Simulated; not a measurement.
C₂H₆O₂Si (SMILES OC=C[SiH2]O)

Input file:

```
crystal:
  periodic: [false, false, false]
  atoms:
    - { symbol: O, position_ang: [-0.65, 1.5735, 1.9835] }
    - { symbol: C, position_ang: [-0.0688, 0.707, 1.1697] }
    - { symbol: C, position_ang: [-0.661, 0.1297, 0.094] }
    - { symbol: Si, position_ang: [0.2685, -1.0806, -0.9897] }
    - { symbol: O, position_ang: [1.8066, -0.7531, -1.1933] }
    - { symbol: H, position_ang: [-1.6085, 1.757, 1.6487] }
    - { symbol: H, position_ang: [0.9745, 0.5341, 1.5228] }
    - { symbol: H, position_ang: [-1.6091, 0.3673, -0.1879] }
    - { symbol: H, position_ang: [-0.4408, -1.0208, -2.2768] }
    - { symbol: H, position_ang: [0.051, -2.4536, -0.4086] }
    - { symbol: H, position_ang: [2.003, 0.1824, -1.3417] }
basis:
  gaussian:
    orbitals: cc-pVDZ
hamiltonian:
  xc: r2scan0
output:
  orbitals: {}
```

Launched as:

```sh
python energy_c2h6o2si.py
```

All numbers below come from SCF r2SCAN0, Gaussian basis.

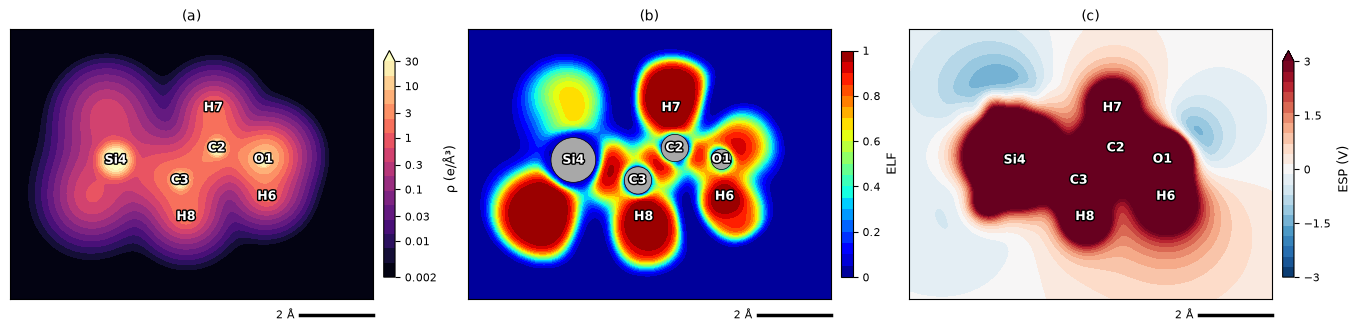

Figure 1. (a) electron density; (b) electron localisation function; (c) electrostatic potential on the plane of atoms C2, O1 and H6. Grey discs cover the atomic cores in the ELF map.

> What do the fields say about this system?

- Atoms in the plane: O, C, Si and H.
- C–O (1.32 Å): the density is about 2.5 e/Å³ at the midpoint; the ELF peaks at about 0.90 between the atoms; a shared but strongly polarised pair.
- C–C (1.36 Å): ρ is about 2.2 e/Å³ halfway; the ELF peaks at about 0.90 between the atoms; localised, covalent bonding.
- C–Si (1.87 Å): ρ is about 0.93 e/Å³ halfway; the ELF peaks at about 0.95 between the atoms, as expected for a covalent bond.
- C–H (1.02 Å): ρ is about 2.1 e/Å³ halfway; the ELF climbs to about 1 towards the hydrogen, as it does in any bond to H: a covalent bond by its length.
- The ELF also peaks beside O1, away from the bonds: lone-pair regions.
- In this plane, outside the dense part of the molecule, the potential is most negative (−1.6 V) near O5, which lies off the plane.

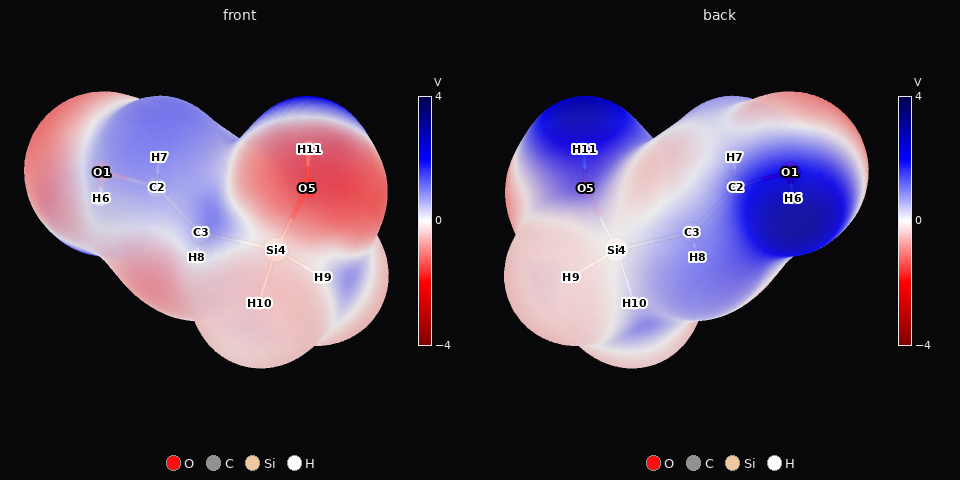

Figure 2. The electrostatic potential painted on the density surface at 0.002 e/bohr³, seen from the front and from behind; red is negative and blue positive.

> Where is the surface potential most negative and most positive?

The most negative region (about −1.4 V, or −32 kcal/mol for a unit charge) lies over O5, the most positive (about +2.9 V, or +67 kcal/mol for a unit charge) over H6. O5 is a likely acceptor of a hydrogen bond.

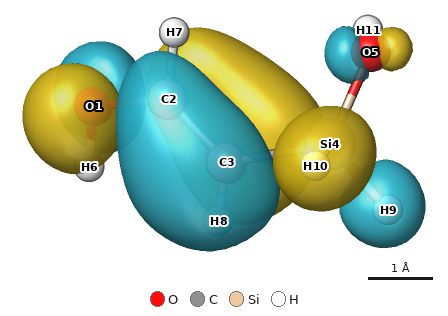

Figure 3. The HOMO at ±0.08 Å⁻³ᐟ² (yellow and cyan are the two phases), seen at a tilt.

> Where does this orbital lie, and at what energy?

Its weight (Hirshfeld) is mainly on C3 (about 40 %), C2 (about 20 %) and O1 (about 20 %). Its energy is −6.80 eV.

Cost: the run behind this (11 atoms in its input) took 6.5 s (wall time) on one thread of Arm Neoverse V1. The host was shared, and the program was a development build.
